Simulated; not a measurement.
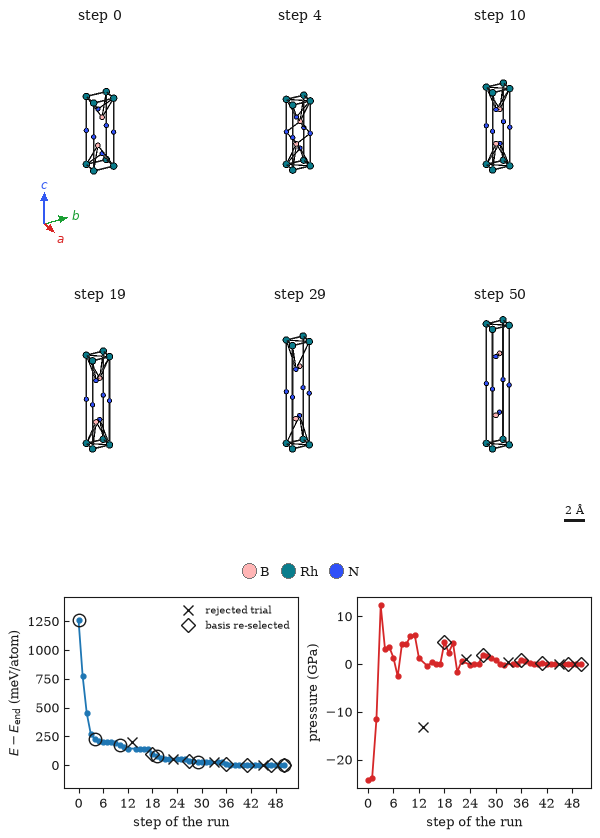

Frames of a relaxation of crystalline B₂RhN₃ (built on the K2NaCl3-164 type type), marked on the history of the run. A ball-and-stick model of the cell of the calculation, seen slightly off an axis.

Computed with an electronic-structure code, DFT, PBEsol, plane waves, PAW.

Input
```yaml
crystal:
  lattice:
    - [2.96369389, 0.0, 0.0]
    - [-1.48184695, 2.5666342, 0.0]
    - [0.0, 0.0, 7.33000533]
  atoms:
    - { symbol: B, position: [0.33333333, 0.66666667, 0.67902339] }
    - { symbol: B, position: [0.66666667, 0.33333333, 0.32097661] }
    - { symbol: Rh, position: [0.0, 0.0, 0.0] }
    - { symbol: "N", position: [0.33333333, 0.66666667, 0.1429916] }
    - { symbol: "N", position: [0.66666667, 0.33333333, 0.8570084] }
    - { symbol: "N", position: [0.0, 0.0, 0.5] }
kpoints:
  mp_grid: { grid: [9, 9, 4] }
hamiltonian:
  xc: pbesol
scf:
  occupations: { method: fermi_dirac, width: 0.03 }
relax:
  f_tol: 0.01
  cell: {}
  max_steps: 120
```

Launched with:
```bash
dft run input.yaml --threads 2 --pin off --max-ram 2211MiB --backend cpu --events-out ev --progress --plain --runs-dir out
```

Q: What happens along the run?

A: The largest moves relative to the cell, 1.43 Å, are those of N4 and N5. N4 goes along +c. By element the largest moves are N 1.43 Å, B 0.86 Å. Rh stays in place. Cell: a = b 2.964 → 2.478 Å (−16.4 %), c 7.330 → 12.897 Å (+75.9 %). Volume +23.0 %. Among the contacts that change: Rh3–N4 2.007 → 3.574 Å, B1–N6 2.156 → 3.473 Å, B1–N5 2.152 → 1.431 Å, B1–Rh3 2.909 → 3.582 Å. New near contacts form, among them: B1–N5 (2.15 → 1.43 Å), B2–N4 (2.15 → 1.43 Å). Near contacts open, among them: Rh3–N4 (2.01 → 3.57 Å), Rh3–N5 (2.01 → 3.57 Å). The space group stays P-3m1 (No. 164). After 40 accepted moves (50 points after the start) the energy has fallen by 1261 meV per atom. The largest force component goes from 3.9 to 0.00021 eV/Å. Pressure: −24.21 GPa at the start and 0.00 GPa at the end. The line search rejected the trial steps at points 13, 23, 33, 45 of the run, counted from 0. The SCF was repeated 6 times at an unchanged geometry on a basis and grid sized afresh for the cell, which shifted the energy by 42.8 meV per atom at most. Energy changes below include the shifts from bases selected anew. From step 0 to 4: N atoms move most (0.64 Å), volume −26.9 %, energy −1032 meV per atom. From step 4 to 10: B atoms move most (0.45 Å), volume +13.6 %, energy −52.6 meV per atom. From step 10 to 19: B atoms move most (0.28 Å), volume +12.7 %, energy −96.7 meV per atom. From step 19 to 29: B atoms move most (0.08 Å), volume +14.4 %, energy −51.8 meV per atom. From step 29 to 50: B atoms move most (0.09 Å), volume +14.8 %, energy −28.0 meV per atom.

```csv
step,"E − E(0), meV/atom","largest force component, eV/Å","pressure, GPa","volume, Å³/atom",note
0,0.00,3.8561,-24.21,9.293,
1,-486.17,3.5749,-23.75,8.289,
2,-808.82,2.9401,-11.56,7.375,
3,-992.90,1.2783,12.29,6.634,
4,-1032.10,0.8375,3.27,6.795,
5,-1047.79,0.5377,3.63,6.841,
6,-1056.41,0.1878,1.34,6.986,
7,-1061.21,0.1854,-2.57,7.149,
8,-1062.98,0.4021,4.20,7.356,
9,-1069.60,0.1667,4.15,7.475,
10,-1084.68,0.1733,5.86,7.720,
12,-1116.06,0.1920,1.23,8.318,
14,-1117.31,0.0498,-0.39,8.430,
16,-1117.68,0.0183,0.01,8.398,
18,-1160.54,0.0059,4.58,8.395,"same geometry, new basis"
21,-1203.49,0.0846,-1.63,9.304,
23,-1203.67,0.2319,1.06,9.395,rejected
25,-1204.97,0.0036,-0.01,9.385,
27,-1220.95,0.0029,1.93,9.382,"same geometry, new basis"
29,-1233.25,0.0332,1.25,9.953,
31,-1237.17,0.0193,0.07,10.548,
33,-1237.00,0.0631,0.36,10.528,rejected
35,-1237.47,0.0001,0.00,10.523,
37,-1256.40,0.0107,0.69,10.754,
39,-1256.99,0.0277,0.01,11.158,
42,-1260.71,0.0009,0.07,11.298,
44,-1260.48,0.0033,0.01,11.378,
46,-1260.49,0.0007,0.00,11.376,
48,-1261.14,0.0107,0.01,11.425,
50,-1261.30,0.0002,0.00,11.430,"same geometry, new basis"
```

Timing: the PBEsol relaxation behind this (6 atoms in its input) took 2.5 min of wall time on 2 threads of Arm Neoverse N1, with a peak memory of 0.39 GiB. The host was shared, so the time is rough. The program was a development build.
